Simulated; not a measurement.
# C5H8FN: molecular dynamics, part 2 of 2

Aim: follow the molecule's vibrations and see whether its bonds hold. The start is relaxed first. Runs: 150 steps of 0.5 fs under a Nosé-Hoover thermostat at 300 K; 150 steps of 0.5 fs at constant energy, with velocities drawn for 1000 K. SMILES of the start: C=C(N)C(C)=CF.

RKS PBE-D4/STO-3G. Earlier steps stand in the parts before.

## Step 6: Snapshots as a file

Extended XYZ, with forces in eV/Å:

```xyz
15
time_fs=10.5 T=208 dE=0.1824
C     0.266   -1.908    0.365   -0.923   -0.637   -0.513
C     0.454   -0.583    0.585    0.256    0.879   -1.063
N     1.435    0.001    1.491    0.068   -0.074   -0.182
C    -0.286    0.455   -0.242   -0.021    0.368    0.552
C    -1.592    0.064   -0.974    0.171    0.654   -0.214
C     0.124    1.777   -0.299    1.133   -0.713    0.177
F     1.373    2.262    0.182   -1.183   -0.805   -0.096
H     0.875   -2.667    0.859    0.141   -0.238    0.222
H    -0.535   -2.267   -0.329    0.648    0.256    0.570
H     1.771    0.883    0.979   -0.157    0.450    0.201
H     2.269   -0.647    1.532    0.106   -0.272    0.166
H    -2.316   -0.374   -0.272   -0.160   -0.212    0.221
H    -2.044    0.993   -1.389    0.031   -0.327   -0.048
H    -1.438   -0.662   -1.811    0.157    0.278    0.339
H    -0.437    2.546   -0.846   -0.266    0.393   -0.330
15
time_fs=21.5 T=186 dE=0.3251
C     0.285   -1.929    0.341   -1.299    0.874   -0.957
C     0.450   -0.565    0.564    1.055   -1.095    0.062
N     1.421    0.000    1.517   -1.540   -0.666   -0.306
C    -0.296    0.468   -0.202   -0.482    0.469    0.059
C    -1.593    0.089   -0.962    0.853   -0.128   -1.364
C     0.143    1.769   -0.263    0.061   -1.316   -0.158
F     1.367    2.252    0.127    0.652   -0.239    0.945
H     0.884   -2.698    0.837    0.135   -0.038    0.176
H    -0.513   -2.290   -0.400    1.231    0.528    1.196
H     1.723    0.959    1.178    0.234    0.151   -0.385
H     2.205   -0.675    1.649    0.607   -0.035    0.034
H    -2.287   -0.446   -0.304   -0.411   -0.108    0.259
H    -2.096    0.974   -1.448    0.388   -0.528    0.582
H    -1.307   -0.629   -1.808   -0.389    0.727    0.885
H    -0.432    2.504   -0.779   -1.093    1.404   -1.027
15
time_fs=32.0 T=193 dE=0.4104
C     0.306   -1.889    0.333   -1.050   -2.756   -1.215
C     0.520   -0.589    0.521   -1.171    1.993   -0.132
N     1.356   -0.034    1.534    0.570    1.179    0.508
C    -0.337    0.499   -0.142    1.196   -0.391   -0.172
C    -1.560    0.103   -0.933   -0.488   -0.187   -1.742
C     0.113    1.778   -0.308    1.907   -1.475    1.306
F     1.376    2.219    0.110   -0.478   -0.365    0.360
H     0.911   -2.622    0.888   -0.060   -0.094   -0.137
H    -0.467   -2.304   -0.397    1.083    0.666    1.058
H     1.645    0.919    1.160    0.018    0.549   -0.022
H     2.246   -0.549    1.735    0.121   -0.741   -0.136
H    -2.293   -0.455   -0.340   -0.264   -0.323    0.353
H    -2.087    1.013   -1.355    0.542   -0.801    0.221
H    -1.226   -0.583   -1.797   -0.604    0.941    0.959
H    -0.451    2.522   -0.799   -1.322    1.806   -1.210
15
time_fs=43.0 T=172 dE=0.5176
C     0.338   -1.919    0.312    0.053    0.601   -0.066
C     0.516   -0.546    0.481   -0.200   -1.352    1.592
N     1.333   -0.002    1.574    0.135   -0.873   -0.389
C    -0.318    0.512   -0.119   -0.782    0.507   -2.231
C    -1.570    0.097   -0.902   -0.298    0.233   -1.900
C     0.112    1.808   -0.356    2.024   -3.198    2.270
F     1.371    2.167    0.116    0.018    0.564    0.120
H     0.956   -2.680    0.878   -0.587    0.891   -0.624
H    -0.444   -2.301   -0.390    0.638    0.185    0.467
H     1.653    0.959    1.224    0.272    0.104   -0.255
H     2.154   -0.673    1.638    0.326    0.464    0.320
H    -2.287   -0.508   -0.300    0.139    0.224   -0.154
H    -2.055    1.048   -1.291    0.043   -1.039    0.473
H    -1.285   -0.509   -1.857   -0.375    0.767    1.645
H    -0.429    2.564   -0.847   -1.406    1.925   -1.269
15
time_fs=53.5 T=311 dE=0.3969
C     0.372   -1.872    0.277    0.971   -1.907    0.952
C     0.476   -0.553    0.546    0.037    1.306   -0.369
N     1.343    0.012    1.593    0.140    0.016   -0.335
C    -0.332    0.517   -0.239    1.135   -0.886    1.554
C    -1.617    0.113   -0.889   -1.522   -1.487   -1.503
C     0.153    1.778   -0.348    0.335   -1.767    0.579
F     1.373    2.140    0.137    1.302    0.613    0.637
H     1.039   -2.626    0.819   -0.908    1.032   -0.670
H    -0.354   -2.305   -0.415   -0.141    0.112   -0.206
H     1.699    0.928    1.162   -0.230    0.278    0.025
H     2.218   -0.583    1.750   -0.506   -0.214   -0.229
H    -2.231   -0.542   -0.200    0.497    0.440   -0.460
H    -2.291    0.972   -1.204    0.945   -0.675    0.112
H    -1.346   -0.552   -1.810   -0.770    1.140    1.242
H    -0.353    2.543   -0.863   -1.285    2.000   -1.331
15
time_fs=64.5 T=287 dE=0.5264
C     0.408   -1.840    0.254    1.642   -0.590    1.978
C     0.436   -0.514    0.597    0.774   -0.633   -1.178
N     1.338    0.037    1.577   -0.260    0.187    0.155
C    -0.297    0.457   -0.287   -1.183    1.207    0.092
C    -1.713    0.076   -0.894    0.133   -0.948    0.135
C     0.158    1.756   -0.380    1.852   -1.023    0.930
F     1.427    2.142    0.188   -1.439   -0.205   -0.495
H     1.104   -2.583    0.772   -1.053    0.892   -0.714
H    -0.238   -2.191   -0.517   -0.870   -0.603   -0.880
H     1.662    1.005    1.194   -0.101   -0.517    0.032
H     2.126   -0.656    1.740   -0.050    0.422   -0.084
H    -2.213   -0.564   -0.068    0.308    1.010   -1.464
H    -2.328    1.000   -1.140    0.581   -0.829    0.459
H    -1.664   -0.558   -1.872    0.206    0.917    1.654
H    -0.293    2.571   -0.935   -0.540    0.714   -0.619
15
time_fs=75.0 T=311 dE=0.5629
C     0.435   -1.834    0.250    0.827   -0.724    1.032
C     0.452   -0.506    0.549    0.541   -0.619   -0.253
N     1.294    0.063    1.573    0.422    0.410    0.182
C    -0.330    0.465   -0.293    0.607    0.116    0.930
C    -1.730    0.050   -0.850   -1.472    0.508    0.043
C     0.240    1.728   -0.406   -1.434   -0.858   -0.458
F     1.421    2.137    0.218   -0.159    0.278   -0.485
H     1.062   -2.621    0.750   -0.418    0.885   -0.277
H    -0.193   -2.173   -0.543   -0.901   -0.568   -0.892
H     1.637    1.029    1.186   -0.376   -0.800    0.328
H     2.136   -0.576    1.685   -0.090    0.079    0.109
H    -2.424   -0.531   -0.098    1.871    0.838   -1.111
H    -2.266    1.039   -0.990    0.191   -0.894   -0.429
H    -1.741   -0.537   -1.847    0.341    0.864    1.384
H    -0.240    2.508   -1.021    0.049    0.483   -0.102
```

Reading of run 1. Against a set 300 K the second half averages 269 K with a spread of 52 K. The conserved energy strays from its start by at most 0.41 meV/atom, 1.6 % of the mean kinetic energy, so a step of 0.5 fs is short enough over this time. No bond forms or breaks.

## Step 7: Run 2

150 steps of 0.5 fs at constant energy, with velocities drawn for 1000 K, from the relaxed start. H is given a mass of 2.014 u.

The input, input.yaml:

```yaml
crystal:
  periodic: [false, false, false]
  atoms:
    - { symbol: C, position_ang: [0.243669, -1.903963, 0.40312] }
    - { symbol: C, position_ang: [0.486079, -0.564784, 0.52885] }
    - { symbol: "N", position_ang: [1.451635, -0.006952, 1.451504] }
    - { symbol: C, position_ang: [-0.287536, 0.475254, -0.238688] }
    - { symbol: C, position_ang: [-1.583735, 0.078382, -0.956469] }
    - { symbol: C, position_ang: [0.151659, 1.767756, -0.351045] }
    - { symbol: F, position_ang: [1.329941, 2.234465, 0.230522] }
    - { symbol: H, position_ang: [0.844008, -2.641443, 0.952568] }
    - { symbol: H, position_ang: [-0.547435, -2.286094, -0.251513] }
    - { symbol: H, position_ang: [1.721855, 0.959437, 1.07079] }
    - { symbol: H, position_ang: [2.299295, -0.632655, 1.530287] }
    - { symbol: H, position_ang: [-2.302185, -0.370641, -0.242235] }
    - { symbol: H, position_ang: [-2.055746, 0.961196, -1.425992] }
    - { symbol: H, position_ang: [-1.382372, -0.671657, -1.747785] }
    - { symbol: H, position_ang: [-0.390832, 2.550998, -0.924513] }
basis:
  gaussian: { orbitals: STO-3G }
hamiltonian:
  xc: pbe
  dispersion: d4
md:
  timestep: 0.5
  n_steps: 150
  ensemble: nve
  temperature: 1000.0
  initial_velocities: maxwell_boltzmann
  seed: 243423
  masses: [{ species: H, mass: 2.014 }]
```

Launch:

```sh
$ dft run input.yaml --threads 1 --pin off --max-ram 2048MiB --backend cpu --events-out ev --progress --plain --runs-dir out
```

The program printed, shortened:

```text
Warning: RAYON_NUM_THREADS=1 ignored (pool sized by the plan → 1); use --threads N
[...]
Functional definition: PBE
[...]
664 factors; integrals over basis functions are off by at most 1.1e-5 eV
[...]
mean field -9386.25302572 eV, -344.9384364643 hartree, gradient 4.2e-5 eV, S^2 0.000000; 0 other end points of the search recorded, 0 dependent functions left out
[...]
reference -9386.25305200 eV, -344.9384374303 hartree; 27, 27 occupied and 16, 16 virtual orbitals, 664 factors
md step     0: t =     0.00 fs  T =  1000.0 K  F+E_penalty+E_count = -9386.58224110 eV  E_kin = 1.680380 eV  conserved = -9384.90186112 eV  (25 SCF iters)
[...]
md step    18: t =     9.00 fs  T =   429.7 K  F+E_penalty+E_count = -9385.62099759 eV  E_kin = 0.722041 eV  conserved = -9384.89895649 eV  (31 SCF iters, 3 dispersion substeps)
[...]
md step    36: t =    18.00 fs  T =   461.3 K  F+E_penalty+E_count = -9385.67416596 eV  E_kin = 0.775232 eV  conserved = -9384.89893412 eV  (27 SCF iters, 3 dispersion substeps)
[...]
md step    54: t =    27.00 fs  T =   571.9 K  F+E_penalty+E_count = -9385.86149431 eV  E_kin = 0.960984 eV  conserved = -9384.90051046 eV  (28 SCF iters, 3 dispersion substeps)
[...]
md step    72: t =    36.00 fs  T =   432.0 K  F+E_penalty+E_count = -9385.62574461 eV  E_kin = 0.725857 eV  conserved = -9384.89988743 eV  (30 SCF iters, 3 dispersion substeps)
md step    73: t =    36.50 fs  T =   436.3 K  F+E_penalty+E_count = -9385.63304051 eV  E_kin = 0.733216 eV  conserved = -9384.89982494 eV  (28 SCF iters, 3 dispersion substeps)
md step    74: t =    37.00 fs  T =   436.1 K  F+E_penalty+E_count = -9385.63241141 eV  E_kin = 0.732838 eV  conserved = -9384.89957346 eV  (31 SCF iters, 3 dispersion substeps)
```

## Step 8: The log goes on: dynamics from the start

Output, continued, shortened:

```text
md step    75: t =    37.50 fs  T =   433.7 K  F+E_penalty+E_count = -9385.62791712 eV  E_kin = 0.728715 eV  conserved = -9384.89920200 eV  (30 SCF iters, 3 dispersion substeps)
[...]
md step    94: t =    47.00 fs  T =   455.6 K  F+E_penalty+E_count = -9385.66465121 eV  E_kin = 0.765633 eV  conserved = -9384.89901827 eV  (31 SCF iters, 3 dispersion substeps)
[...]
md step   113: t =    56.50 fs  T =   695.2 K  F+E_penalty+E_count = -9386.06861724 eV  E_kin = 1.168211 eV  conserved = -9384.90040622 eV  (29 SCF iters, 3 dispersion substeps)
[...]
md step   132: t =    66.00 fs  T =   443.4 K  F+E_penalty+E_count = -9385.64343466 eV  E_kin = 0.745032 eV  conserved = -9384.89840311 eV  (32 SCF iters, 3 dispersion substeps)
[...]
Atom 5 at     0.157338     1.750604    -0.420577 Å, force    -0.991858    -1.210759    -0.709915 eV/Å
Atom 6 at     1.318143     2.110414     0.253551 Å, force     0.213159     1.248742    -0.470692 eV/Å
Atom 7 at     1.270125    -2.558875     0.579773 Å, force    -1.409792     0.442774    -0.056649 eV/Å
Atom 8 at    -0.377100    -2.275872    -0.436617 Å, force     0.822181     0.182912     0.626537 eV/Å
Atom 9 at     1.481926     0.981125     1.121309 Å, force     0.427103     0.463535     0.844723 eV/Å
Atom 10 at     2.401400    -0.379353     1.434575 Å, force    -0.683702    -0.617071    -0.026131 eV/Å
Atom 11 at    -2.485474     0.538865    -0.232219 Å, force     0.980971    -0.360929    -0.386689 eV/Å
Atom 12 at    -1.757518     0.754973    -1.842441 Å, force     0.278097    -0.794381     0.783249 eV/Å
Atom 13 at    -1.948020    -0.888799    -1.094474 Å, force     0.785852    -0.273678    -0.034432 eV/Å
Atom 14 at    -0.269218     2.549739    -1.144415 Å, force     0.597100    -1.088203     1.123954 eV/Å
Dipole moment:     0.056569     0.326259    -0.414876 e Å
```

Wall time 7.6 min (1 thread of Arm Neoverse V2, shared host); peak memory 0.1 GiB.

## Step 9: Frames and traces

The trajectory, every 8 steps (energies from step 0):

```tsv
time (fs)	T (K)	potential energy change (meV/atom)	total energy change (meV/atom)
0.0	1000	0.0	0.00
4.0	579	47.5	0.28
8.0	482	58.1	0.13
12.0	423	64.8	0.18
16.0	451	61.7	0.19
20.0	510	55.0	0.12
24.0	417	65.5	0.26
28.0	584	46.7	0.08
32.0	368	71.0	0.23
36.0	432	63.8	0.13
40.0	480	58.5	0.16
44.0	402	67.2	0.22
48.0	531	52.7	0.11
52.0	498	56.5	0.27
56.0	696	34.2	0.09
60.0	550	50.6	0.20
64.0	465	60.1	0.18
68.0	517	54.2	0.11
72.0	417	65.6	0.23
75.0	503	55.9	0.17
```

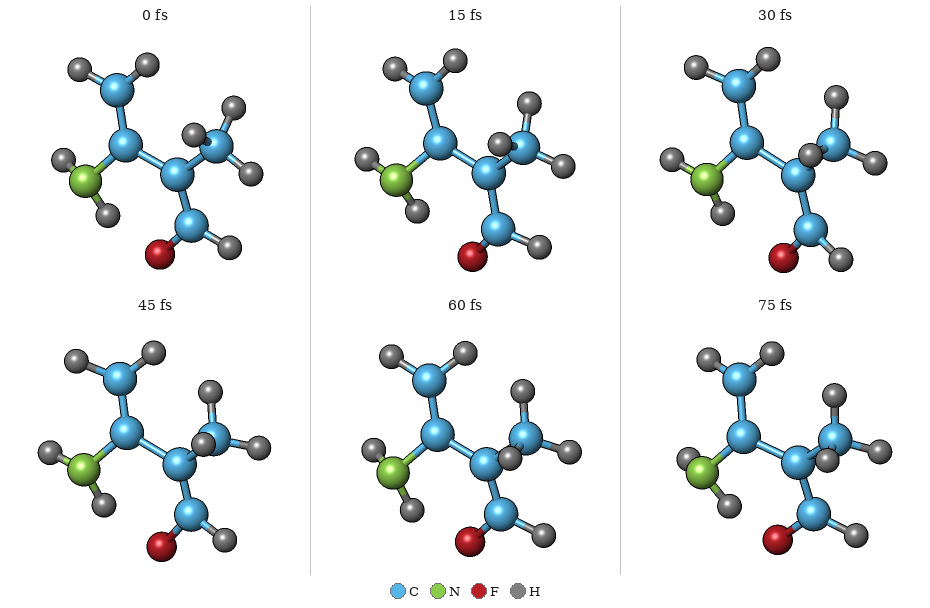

The system at six times, viewed from a chosen angle. Sticks join atoms within a bonding distance in each frame.

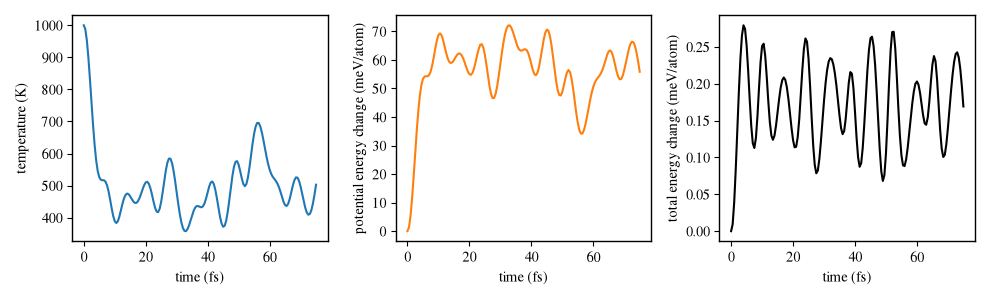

Traces against time; each panel has its own scale.

## Step 10: Positions and forces

Positions (Å) and forces (eV/Å):

```xyz
15
time_fs=10.5 T=383 dE=1.0400
C     0.190   -1.946    0.430    1.499    2.947   -0.386
C     0.529   -0.591    0.424   -1.543   -1.149    0.803
N     1.350   -0.026    1.468   -0.102    1.016   -0.744
C    -0.194    0.460   -0.307   -1.509    2.259    0.762
C    -1.581    0.081   -0.898    1.547    0.782    0.267
C     0.122    1.822   -0.251    0.918   -3.286   -0.103
F     1.350    2.284    0.188   -0.002    0.142    0.269
H     1.034   -2.510    0.765    0.185   -1.714    0.840
H    -0.595   -2.316   -0.191   -0.600   -0.786   -0.762
H     1.736    0.873    1.034    0.139    0.428    0.260
H     2.138   -0.660    1.642    1.426   -1.045    0.526
H    -2.249   -0.251   -0.072   -0.154    0.095   -0.579
H    -1.987    0.849   -1.589   -0.206    0.070    0.630
H    -1.241   -0.725   -1.518   -0.744   -1.732   -0.970
H    -0.463    2.433   -0.897   -0.854    1.972   -0.814
15
time_fs=21.5 T=492 dE=0.8551
C     0.231   -1.947    0.391    0.679   -1.639   -0.401
C     0.497   -0.620    0.398    1.170    1.825    1.777
N     1.324   -0.039    1.462   -0.335    1.252   -1.060
C    -0.215    0.519   -0.308    0.268   -2.898    0.568
C    -1.485    0.043   -0.893   -4.020    0.579   -0.013
C     0.116    1.816   -0.252    1.895    2.146   -0.390
F     1.364    2.335    0.160   -0.764   -1.038    0.462
H     0.905   -2.734    0.799   -0.060    0.937    0.577
H    -0.536   -2.451   -0.173   -0.786    0.258   -0.843
H     1.784    0.879    1.105   -0.374   -0.507    0.068
H     2.042   -0.688    1.816    0.975   -0.886    0.282
H    -2.257   -0.073   -0.082    0.473    0.092    0.070
H    -1.991    0.793   -1.547    0.555   -0.336   -0.322
H    -1.525   -0.967   -1.337    0.836    0.192   -0.532
H    -0.469    2.627   -0.719   -0.511    0.023   -0.243
15
time_fs=32.0 T=368 dE=1.0652
C     0.303   -1.995    0.294   -0.039    0.713    1.708
C     0.511   -0.607    0.485   -1.138   -1.466   -2.024
N     1.347   -0.047    1.448    1.347    1.038    1.221
C    -0.221    0.481   -0.277    0.134    1.595   -0.873
C    -1.599    0.021   -0.894    1.291    0.249   -0.428
C     0.177    1.871   -0.318   -3.301   -1.961   -0.344
F     1.358    2.341    0.160    1.204   -0.166    0.829
H     0.729   -2.698    1.118   -0.640    1.034   -1.756
H    -0.545   -2.379   -0.353    1.149    0.382    0.782
H     1.794    0.892    1.151   -0.458   -0.694    0.105
H     1.992   -0.724    1.918    0.324    0.067   -0.038
H    -2.264    0.096   -0.009   -0.784   -0.342   -0.577
H    -1.876    0.736   -1.718   -0.260   -0.437    0.661
H    -1.565   -1.051   -1.333   -0.025    1.751    0.892
H    -0.570    2.755   -0.555    1.194   -1.764   -0.159
15
time_fs=43.0 T=460 dE=0.9102
C     0.361   -1.930    0.281   -1.602   -2.355    0.298
C     0.503   -0.622    0.474    1.868    3.624    0.772
N     1.402   -0.051    1.493   -1.025    0.139   -0.604
C    -0.242    0.489   -0.305   -0.909   -2.724    0.820
C    -1.647    0.103   -0.860    1.099   -1.913   -1.001
C     0.143    1.763   -0.357    1.313    3.948    0.894
F     1.373    2.315    0.191   -1.889   -1.585   -0.711
H     0.572   -2.601    1.142    0.522   -0.144   -0.818
H    -0.374   -2.268   -0.476    0.297   -0.221    0.382
H     1.757    0.907    1.145   -0.050   -0.464    0.276
H     2.097   -0.709    1.973   -0.438    0.560   -0.908
H    -2.520    0.130   -0.195    0.095    0.303    0.776
H    -1.912    0.637   -1.773    0.008    0.733   -0.387
H    -1.544   -0.974   -1.192   -0.304    0.784    0.296
H    -0.597    2.583   -0.662    1.014   -0.685   -0.085
15
time_fs=53.5 T=557 dE=0.7482
C     0.334   -1.902    0.311    0.051    2.247   -0.552
C     0.576   -0.524    0.470   -2.174   -4.298   -0.867
N     1.379   -0.023    1.509    1.464   -0.577    1.684
C    -0.281    0.434   -0.278    1.350    3.182    0.440
C    -1.657    0.130   -0.881    0.287   -0.291    0.870
C     0.177    1.764   -0.326   -2.473   -3.089   -0.887
F     1.319    2.225    0.197    1.894    0.682    0.868
H     0.706   -2.679    0.940    1.091   -0.690    0.987
H    -0.219   -2.299   -0.536   -0.567    0.252   -0.255
H     1.745    0.906    1.225    0.220    1.319   -0.335
H     2.216   -0.658    1.757   -0.944    0.415   -0.396
H    -2.539    0.272   -0.229    0.298    0.320    0.694
H    -1.878    0.715   -1.767    0.199    0.257   -0.915
H    -1.648   -0.931   -1.069   -0.253   -1.114   -0.880
H    -0.421    2.446   -0.915   -0.444    1.386   -0.454
15
time_fs=64.5 T=450 dE=0.9277
C     0.327   -1.906    0.328    0.250    1.207   -0.953
C     0.544   -0.573    0.471   -0.333    2.296    2.157
N     1.395    0.035    1.568   -0.088   -3.186   -0.931
C    -0.283    0.467   -0.227   -1.433   -2.132   -1.482
C    -1.662    0.109   -0.897    0.956    2.138    0.782
C     0.093    1.745   -0.386    3.663    0.115    1.826
F     1.320    2.147    0.232   -0.674    0.441   -0.414
H     1.054   -2.567    0.730    0.757   -1.369    0.773
H    -0.242   -2.201   -0.540   -0.640   -0.672   -0.309
H     1.644    1.008    1.225    0.077    0.663   -0.792
H     2.264   -0.603    1.462   -0.123    0.896    0.698
H    -2.328    0.513   -0.084   -0.641   -0.711   -1.089
H    -1.714    0.733   -1.821   -0.526   -0.121    0.399
H    -1.858   -0.923   -1.184    0.084   -0.685    0.381
H    -0.203    2.507   -1.071   -1.327    1.121   -1.044
15
time_fs=75.0 T=503 dE=0.8379
C     0.392   -1.896    0.291    0.611    0.091   -0.228
C     0.464   -0.544    0.599   -0.144   -1.967   -1.373
N     1.404    0.003    1.558    0.273    0.746   -0.288
C    -0.326    0.436   -0.262    2.129    2.018    1.432
C    -1.626    0.147   -0.886   -3.888    1.119   -1.237
C     0.157    1.751   -0.421   -0.992   -1.211   -0.710
F     1.318    2.110    0.254    0.213    1.249   -0.471
H     1.270   -2.559    0.580   -1.410    0.443   -0.057
H    -0.377   -2.276   -0.437    0.822    0.183    0.626
H     1.482    0.981    1.121    0.427    0.464    0.845
H     2.401   -0.379    1.435   -0.684   -0.617   -0.026
H    -2.486    0.539   -0.232    0.981   -0.361   -0.387
H    -1.758    0.755   -1.842    0.278   -0.794    0.783
H    -1.948   -0.889   -1.095    0.786   -0.274   -0.034
H    -0.269    2.550   -1.144    0.597   -1.088    1.124
```

Reading of run 2. The temperature starts at 1000 K and averages 505 K in the second half, where it ranges from 372 to 696 K. About half is expected from a start at a minimum: kinetic energy passes into potential energy until both shares match. The total energy strays from its start by at most 0.28 meV/atom, 0.5 % of the mean kinetic energy, so a step of 0.5 fs is short enough over this time. The bonds all hold.

## Step 11: Summary of results

This closing draws on all 2 parts.

```
                                     quantity                                    value
                      relaxation of the start                  8 moves, 0.930 eV lower
                                run 1: length                      150 steps of 0.5 fs
      run 1: temperature, first and last step                            300 and 311 K
              run 1: temperature, second half            mean 269 K, from 162 to 356 K
         run 1: potential energy, second half  +32 meV/atom from this run's first step
run 1: largest change of the conserved energy                            0.41 meV/atom
                run 1: bonds formed or broken                                        0
                                run 2: length                      150 steps of 0.5 fs
      run 2: temperature, first and last step                           1000 and 503 K
              run 2: temperature, second half            mean 505 K, from 372 to 696 K
         run 2: potential energy, second half  +56 meV/atom from this run's first step
    run 2: largest change of the total energy                            0.28 meV/atom
                run 2: bonds formed or broken                                        0
```

**Reading.** Mean temperatures of the second halves: 269 K, 505 K. No bond formed or broke in any run. Averages from a run of 75 fs with 15 atoms are rough. The nuclei move classically, without zero-point motion, which matters most for hydrogen. In so small a basis the energies are only a sketch.
